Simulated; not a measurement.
## Si2H5Cl: nudged elastic band (part 1 of 2)

The run: nudged elastic band of Si2H5Cl. Method and program: RKS BLYP/def2-SVP.

The run did not end well. One setting was made poor on purpose. It belongs to a series of runs on one base structure; here: band between the two ends.

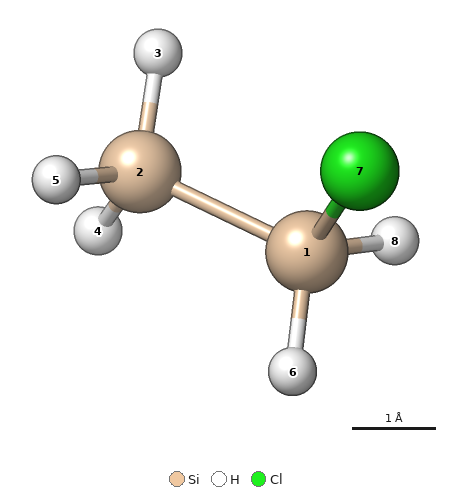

**Figure 1.** The structure as given in the input (ball-and-stick view, seen at a tilt; atoms are numbered from 1 in the order of the input). Bond lengths as drawn: Cl–Si 2.11 Å, H–Si 1.50 Å and Si–Si 2.37 Å.

**What the run reported**

| quantity | value |
| --- | --- |
| outcome | not converged |
| highest image above the start (band not converged) | 1.917 eV |
| highest image above the end | 0.401 eV |
| hardware | 1 thread of Arm Neoverse V2, 24 GiB of memory available, shared host |
| wall time | 8 min |
| peak memory | 0.13 GiB |

**Diagnosis**

The run did not converge: “NEB band did not converge after 60 iterations: max|band force component| = 4.88e-1 eV/Å (threshold 3.0e-2); raise `neb.max_iterations` in a new run, which can start from the last band evaluated (`neb.initial_path`, with `crystal.atoms` and `neb.final_atoms` set to its first and last images), add images, or start from endpoints closer to local minima …” Its last values aren't those of a finished run. A deliberately poor setting: step length.

**The input**
```yaml
crystal:
  periodic: [false, false, false]
  atoms:
    - { symbol: Si, position_ang: [0.386996, 0.008226, -0.06431] }
    - { symbol: Si, position_ang: [1.019012, 0.00247, 2.216811] }
    - { symbol: H, position_ang: [-0.187833, -0.213248, 3.081211] }
    - { symbol: H, position_ang: [2.006318, -1.103126, 2.464554] }
    - { symbol: H, position_ang: [1.651894, 1.315727, 2.56998] }
    - { symbol: H, position_ang: [1.577746, 0.182945, -0.960979] }
    - { symbol: Cl, position_ang: [-0.935263, 1.617858, -0.391882] }
    - { symbol: H, position_ang: [-0.31217, -1.264153, -0.444586] }
basis:
  gaussian: { orbitals: def2-SVP }
hamiltonian:
  xc: blyp
neb:
  order_check: false
  images: 5
  f_tol: 0.03
  max_iterations: 60
  max_displacement: 0.5
  optimiser: lbfgs
  final_atoms:
    - { symbol: Si, position_ang: [-0.69093142, 0.31838227, -0.59564588] }
    - { symbol: Si, position_ang: [1.06590888, 0.1040138, 2.22821203] }
    - { symbol: H, position_ang: [0.39905182, -0.77858073, 3.23555478] }
    - { symbol: H, position_ang: [2.1345574, -0.6139876, 1.4753991] }
    - { symbol: H, position_ang: [1.58679414, 1.35538535, 2.86260183] }
    - { symbol: H, position_ang: [-0.02916666, 0.58981747, 1.24807447] }
    - { symbol: Cl, position_ang: [1.13540553, 0.75599926, -1.64482866] }
    - { symbol: H, position_ang: [-0.39491969, -1.18433082, -0.33856868] }
  initial_path:
    images:
      - { positions_ang: [[0.386996, 0.008226, -0.06431], [1.019012, 0.00247, 2.216811], [-0.187833, -0.213248, 3.081211], [2.006318, -1.103126, 2.464554], [1.651894, 1.315727, 2.56998], [1.577746, 0.182945, -0.960979], [-0.935263, 1.617858, -0.391882], [-0.31217, -1.264153, -0.444586]] }
      - { positions_ang: [[0.25986468, 0.00915384, -0.04423139], [1.11428536, -0.00168993, 2.15701345], [-0.12906531, -0.28393135, 2.8918473], [2.10888825, -1.05166562, 2.48267399], [1.63609281, 1.31943211, 2.56065367], [1.60651172, 0.12659633, -0.61755866], [-0.95613202, 1.66360831, -0.49395405], [-0.43374549, -1.23480468, -0.46564531]] }
      - { positions_ang: [[0.13273336, 0.01008167, -0.02415277], [1.20955871, -0.00584985, 2.09721589], [-0.07029761, -0.3546147, 2.7024836], [2.21145851, -1.00020524, 2.50079397], [1.62029161, 1.32313721, 2.55132735], [1.63527745, 0.07024766, -0.27413832], [-0.97700104, 1.70935861, -0.59602611], [-0.55532098, -1.20545637, -0.48670461]] }
      - { positions_ang: [[0.00560203, 0.01100951, -0.00407416], [1.30483207, -0.01000978, 2.03741834], [-0.01152992, -0.42529805, 2.51311991], [2.31402876, -0.94874486, 2.51891396], [1.60449042, 1.32684232, 2.54200102], [1.66404317, 0.01389899, 0.06928202], [-0.99787007, 1.75510892, -0.69809816], [-0.67689647, -1.17610805, -0.50776392]] }
      - { positions_ang: [[-0.22657578, 0.11346709, -0.20126473], [1.22519101, 0.02799808, 2.10101624], [0.12533066, -0.54305894, 2.75393153], [2.25420497, -0.8371591, 2.17107567], [1.59859166, 1.33635666, 2.64886796], [1.09963989, 0.20587182, 0.46221283], [-0.2867782, 1.42207237, -1.01367499], [-0.58290421, -1.17884898, -0.4513655]] }
      - { positions_ang: [[-0.4587536, 0.21592468, -0.39845531], [1.14554995, 0.06600594, 2.16461413], [0.26219124, -0.66081984, 2.99474316], [2.19438119, -0.72557335, 1.82323739], [1.5926929, 1.34587101, 2.75573489], [0.53523662, 0.39784464, 0.85514365], [0.42431366, 1.08903581, -1.32925182], [-0.48891195, -1.1815899, -0.39496709]] }
      - { positions_ang: [[-0.69093142, 0.31838227, -0.59564588], [1.06590888, 0.1040138, 2.22821203], [0.39905182, -0.77858073, 3.23555478], [2.1345574, -0.6139876, 1.4753991], [1.58679414, 1.35538535, 2.86260183], [-0.02916666, 0.58981747, 1.24807447], [1.13540553, 0.75599926, -1.64482866], [-0.39491969, -1.18433082, -0.33856868]] }
```

Command:
```bash
dft run input.yaml --threads 1 --pin off --max-ram 2048MiB --backend cpu --events-out ev --progress --plain --runs-dir out
```

**Log**
```
Engine: dft, aarch64-unknown-linux-gnu
Functional definition: BLYP
  parameter beta = 0.0042
  parameter a = 0.04918
  parameter b = 0.132
  parameter c = 0.2533
  parameter d = 0.349
  exchange = b88_x(beta = beta)
  correlation = lyp_c(a = a, b = b, c = c, d = d)
877 factors; their error is unknown
mean field evaluation 1: about -28349.5139 eV, gradient 1.6e1 eV
mean field evaluation 2: about -28350.2972 eV, gradient 9.6e0 eV
mean field evaluation 4: about -28350.6127 eV, gradient 7.3e-1 eV
mean field evaluation 8: about -28350.5363 eV, gradient 1.1e-1 eV
mean field evaluation 16: about -28350.5364 eV, gradient 8.7e-6 eV
mean field -28350.53635855 eV, -1041.8629944928 hartree, gradient 8.7e-6 eV, S^2 0.000000; 0 other end points of the search recorded, 0 dependent functions left out
the calculation of the forces begins
reference -28350.53670188 eV, -1041.8630071100 hartree; 25, 25 occupied and 54, 54 virtual orbitals, 877 factors
877 factors; their error is unknown
mean field evaluation 32: about -28349.0209 eV, gradient 1.7e-5 eV
mean field -28349.02088262 eV, -1041.8073017799 hartree, gradient 1.7e-5 eV, S^2 0.000000; 0 other end points of the search recorded, 0 dependent functions left out
[... from here on the field's lines of each further geometry are left out, up to the last ...]
NEB iter   1: max|band force component| = 2.812e1 eV/Å  barrier→ = 10.9323 eV  barrier← = 9.4168 eV  Δτ_max = 0.5000 Å  (198 SCF iters)
NEB iter   2: max|band force component| = 1.394e1 eV/Å  barrier→ = 6.2592 eV  barrier← = 4.7438 eV  Δτ_max = 0.1501 Å  (146 SCF iters)
NEB iter   3: max|band force component| = 3.995e0 eV/Å  barrier→ = 4.0564 eV  barrier← = 2.5410 eV  Δτ_max = 0.1081 Å  (141 SCF iters)
NEB iter   4: max|band force component| = 2.961e0 eV/Å  barrier→ = 3.2010 eV  barrier← = 1.6855 eV  Δτ_max = 0.2852 Å  (135 SCF iters)
NEB iter   5: max|band force component| = 2.151e0 eV/Å  barrier→ = 2.7159 eV  barrier← = 1.2004 eV  Δτ_max = 0.2376 Å  (142 SCF iters)
NEB iter   6: max|band force component| = 2.196e0 eV/Å  barrier→ = 2.7763 eV  barrier← = 1.2609 eV  Δτ_max = 0.0348 Å  (129 SCF iters)
NEB iter   7: max|band force component| = 2.111e0 eV/Å  barrier→ = 2.6023 eV  barrier← = 1.0869 eV  Δτ_max = 0.2981 Å  (130 SCF iters)
NEB iter   8: max|band force component| = 4.535e0 eV/Å  barrier→ = 2.4639 eV  barrier← = 0.9484 eV  Δτ_max = 0.0749 Å  (135 SCF iters)
NEB iter   9: max|band force component| = 1.421e0 eV/Å  barrier→ = 2.0274 eV  barrier← = 0.5119 eV  Δτ_max = 0.0533 Å  (133 SCF iters)
NEB iter  10: max|band force component| = 7.443e-1 eV/Å  barrier→ = 1.9191 eV  barrier← = 0.4036 eV  Δτ_max = 0.0734 Å  (135 SCF iters)
NEB iter  11: max|band force component| = 8.384e-1 eV/Å  barrier→ = 1.8586 eV  barrier← = 0.3431 eV  Δτ_max = 0.0128 Å  (132 SCF iters)
NEB iter  12: max|band force component| = 6.691e-1 eV/Å  barrier→ = 1.8339 eV  barrier← = 0.3184 eV  Δτ_max = 0.1310 Å  (130 SCF iters)
NEB iter  13: max|band force component| = 1.899e0 eV/Å  barrier→ = 1.9251 eV  barrier← = 0.4096 eV  Δτ_max = 0.0315 Å  (128 SCF iters)
NEB iter  14: max|band force component| = 8.876e-1 eV/Å  barrier→ = 1.9312 eV  barrier← = 0.4157 eV  Δτ_max = 0.0397 Å  (130 SCF iters)
NEB iter  15: max|band force component| = 7.686e-1 eV/Å  barrier→ = 1.9596 eV  barrier← = 0.4442 eV  CI = image 3  Δτ_max = 0.0112 Å  (135 SCF iters)
NEB iter  16: max|band force component| = 7.242e-1 eV/Å  barrier→ = 1.9784 eV  barrier← = 0.4629 eV  CI = image 3  Δτ_max = 0.5000 Å  (109 SCF iters)
NEB iter  17: max|band force component| = 3.550e0 eV/Å  barrier→ = 2.1531 eV  barrier← = 0.6376 eV  CI = image 3  Δτ_max = 0.0519 Å  (143 SCF iters)
NEB iter  18: max|band force component| = 1.235e0 eV/Å  barrier→ = 1.8817 eV  barrier← = 0.3663 eV  CI = image 3  Δτ_max = 0.0546 Å  (132 SCF iters)
NEB iter  19: max|band force component| = 5.445e-1 eV/Å  barrier→ = 1.8554 eV  barrier← = 0.3399 eV  CI = image 4  Δτ_max = 0.0097 Å  (136 SCF iters)
NEB iter  20: max|band force component| = 5.347e-1 eV/Å  barrier→ = 1.8429 eV  barrier← = 0.3274 eV  CI = image 4  Δτ_max = 0.1424 Å  (113 SCF iters)
NEB iter  21: max|band force component| = 7.848e-1 eV/Å  barrier→ = 1.8248 eV  barrier← = 0.3093 eV  CI = image 3  Δτ_max = 0.0122 Å  (132 SCF iters)
NEB iter  22: max|band force component| = 6.739e-1 eV/Å  barrier→ = 1.8164 eV  barrier← = 0.3009 eV  CI = image 3  Δτ_max = 0.1434 Å  (116 SCF iters)
NEB iter  23: max|band force component| = 6.667e-1 eV/Å  barrier→ = 1.8490 eV  barrier← = 0.3335 eV  CI = image 3  Δτ_max = 0.0902 Å  (133 SCF iters)
NEB iter  24: max|band force component| = 8.220e-1 eV/Å  barrier→ = 1.8507 eV  barrier← = 0.3352 eV  CI = image 3  Δτ_max = 0.0134 Å  (133 SCF iters)
NEB iter  25: max|band force component| = 4.222e-1 eV/Å  barrier→ = 1.8400 eV  barrier← = 0.3245 eV  CI = image 3  Δτ_max = 0.0246 Å  (122 SCF iters)
NEB iter  26: max|band force component| = 3.657e-1 eV/Å  barrier→ = 1.8429 eV  barrier← = 0.3275 eV  CI = image 3  Δτ_max = 0.0342 Å  (137 SCF iters)
NEB iter  27: max|band force component| = 6.623e-1 eV/Å  barrier→ = 1.8620 eV  barrier← = 0.3466 eV  CI = image 3  Δτ_max = 0.0107 Å  (135 SCF iters)
NEB iter  28: max|band force component| = 3.707e-1 eV/Å  barrier→ = 1.8562 eV  barrier← = 0.3407 eV  CI = image 3  Δτ_max = 0.0279 Å  (121 SCF iters)
NEB iter  29: max|band force component| = 3.906e-1 eV/Å  barrier→ = 1.8677 eV  barrier← = 0.3522 eV  CI = image 3  Δτ_max = 0.0064 Å  (122 SCF iters)
NEB iter  30: max|band force component| = 3.641e-1 eV/Å  barrier→ = 1.8672 eV  barrier← = 0.3517 eV  CI = image 3  Δτ_max = 0.0438 Å  (122 SCF iters)
NEB iter  31: max|band force component| = 6.244e-1 eV/Å  barrier→ = 1.8974 eV  barrier← = 0.3819 eV  CI = image 3  Δτ_max = 0.0101 Å  (128 SCF iters)
NEB iter  32: max|band force component| = 3.814e-1 eV/Å  barrier→ = 1.8945 eV  barrier← = 0.3790 eV  CI = image 3  Δτ_max = 0.0292 Å  (121 SCF iters)
NEB iter  33: max|band force component| = 4.443e-1 eV/Å  barrier→ = 1.9151 eV  barrier← = 0.3996 eV  CI = image 3  Δτ_max = 0.0068 Å  (123 SCF iters)
NEB iter  34: max|band force component| = 4.098e-1 eV/Å  barrier→ = 1.9158 eV  barrier← = 0.4003 eV  CI = image 3  Δτ_max = 0.0478 Å  (123 SCF iters)
NEB iter  35: max|band force component| = 6.981e-1 eV/Å  barrier→ = 1.9590 eV  barrier← = 0.4436 eV  CI = image 3  Δτ_max = 0.0113 Å  (135 SCF iters)
NEB iter  36: max|band force component| = 4.187e-1 eV/Å  barrier→ = 1.9568 eV  barrier← = 0.4414 eV  CI = image 3  Δτ_max = 0.0323 Å  (122 SCF iters)
NEB iter  37: max|band force component| = 4.962e-1 eV/Å  barrier→ = 1.9867 eV  barrier← = 0.4712 eV  CI = image 3  Δτ_max = 0.0074 Å  (122 SCF iters)
NEB iter  38: max|band force component| = 4.624e-1 eV/Å  barrier→ = 1.9880 eV  barrier← = 0.4726 eV  CI = image 3  Δτ_max = 0.0518 Å  (125 SCF iters)
NEB iter  39: max|band force component| = 7.558e-1 eV/Å  barrier→ = 2.0412 eV  barrier← = 0.5257 eV  CI = image 3  Δτ_max = 0.0122 Å  (134 SCF iters)
NEB iter  40: max|band force component| = 4.570e-1 eV/Å  barrier→ = 2.0382 eV  barrier← = 0.5227 eV  CI = image 3  Δτ_max = 0.0333 Å  (123 SCF iters)
NEB iter  41: max|band force component| = 5.040e-1 eV/Å  barrier→ = 2.0678 eV  barrier← = 0.5524 eV  CI = image 3  Δτ_max = 0.0076 Å  (131 SCF iters)
NEB iter  42: max|band force component| = 4.308e-1 eV/Å  barrier→ = 2.0671 eV  barrier← = 0.5516 eV  CI = image 3  Δτ_max = 0.0446 Å  (125 SCF iters)
NEB iter  43: max|band force component| = 7.084e-1 eV/Å  barrier→ = 2.0993 eV  barrier← = 0.5838 eV  CI = image 3  Δτ_max = 0.0118 Å  (135 SCF iters)
NEB iter  44: max|band force component| = 3.681e-1 eV/Å  barrier→ = 2.0914 eV  barrier← = 0.5759 eV  CI = image 3  Δτ_max = 0.0295 Å  (123 SCF iters)
NEB iter  45: max|band force component| = 4.403e-1 eV/Å  barrier→ = 2.0897 eV  barrier← = 0.5742 eV  CI = image 3  Δτ_max = 0.0077 Å  (136 SCF iters)
NEB iter  46: max|band force component| = 3.499e-1 eV/Å  barrier→ = 2.0810 eV  barrier← = 0.5655 eV  CI = image 3  Δτ_max = 0.0399 Å  (124 SCF iters)
NEB iter  47: max|band force component| = 6.014e-1 eV/Å  barrier→ = 2.0500 eV  barrier← = 0.5345 eV  CI = image 3  Δτ_max = 0.0100 Å  (135 SCF iters)
NEB iter  48: max|band force component| = 3.840e-1 eV/Å  barrier→ = 2.0351 eV  barrier← = 0.5196 eV  CI = image 3  Δτ_max = 0.0293 Å  (122 SCF iters)
NEB iter  49: max|band force component| = 3.943e-1 eV/Å  barrier→ = 1.9938 eV  barrier← = 0.4783 eV  CI = image 3  Δτ_max = 0.0071 Å  (123 SCF iters)
NEB iter  50: max|band force component| = 4.128e-1 eV/Å  barrier→ = 1.9813 eV  barrier← = 0.4658 eV  CI = image 3  Δτ_max = 0.0064 Å  (125 SCF iters)
NEB iter  51: max|band force component| = 4.287e-1 eV/Å  barrier→ = 1.9720 eV  barrier← = 0.4565 eV  CI = image 3  Δτ_max = 0.0065 Å  (102 SCF iters)
NEB iter  52: max|band force component| = 4.425e-1 eV/Å  barrier→ = 1.9635 eV  barrier← = 0.4481 eV  CI = image 3  Δτ_max = 0.0067 Å  (103 SCF iters)
NEB iter  53: max|band force component| = 4.544e-1 eV/Å  barrier→ = 1.9556 eV  barrier← = 0.4402 eV  CI = image 3  Δτ_max = 0.0069 Å  (101 SCF iters)
NEB iter  54: max|band force component| = 4.643e-1 eV/Å  barrier→ = 1.9483 eV  barrier← = 0.4328 eV  CI = image 3  Δτ_max = 0.0071 Å  (99 SCF iters)
NEB iter  55: max|band force component| = 4.722e-1 eV/Å  barrier→ = 1.9415 eV  barrier← = 0.4260 eV  CI = image 3  Δτ_max = 0.0072 Å  (100 SCF iters)
NEB iter  56: max|band force component| = 4.783e-1 eV/Å  barrier→ = 1.9353 eV  barrier← = 0.4198 eV  CI = image 3  Δτ_max = 0.0073 Å  (99 SCF iters)
NEB iter  57: max|band force component| = 4.824e-1 eV/Å  barrier→ = 1.9297 eV  barrier← = 0.4142 eV  CI = image 3  Δτ_max = 0.0074 Å  (97 SCF iters)
NEB iter  58: max|band force component| = 4.847e-1 eV/Å  barrier→ = 1.9248 eV  barrier← = 0.4093 eV  CI = image 3  Δτ_max = 0.0075 Å  (97 SCF iters)
```
